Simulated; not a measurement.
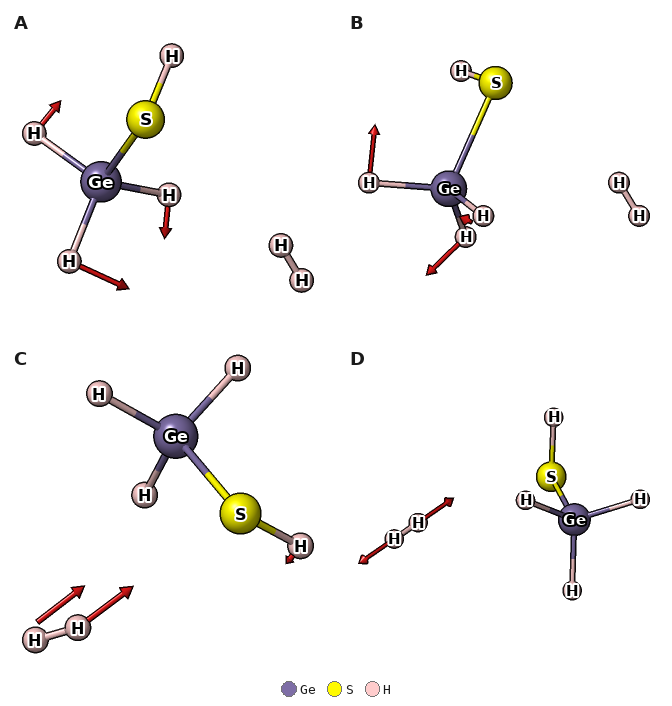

4 normal modes of one molecule or complex, as arrows. Harmonic vibrations computed with RKS PBE0-D4/def2-TZVP at a stationary point of the same level.

Match the panels to the wavenumbers 137 cm⁻¹, 570 cm⁻¹, 869 cm⁻¹, 4380 cm⁻¹.

A: 869 cm⁻¹, H–Ge–H bending
B: 570 cm⁻¹, H–Ge–S bending
C: 137 cm⁻¹
D: 4380 cm⁻¹, H–H stretching

Time and hardware: the PBE0-D4/def2-TZVP vibrational analysis behind this (8 atoms in its input) took 57 s of wall time on 2 threads (processor not recorded). The program was a development build.
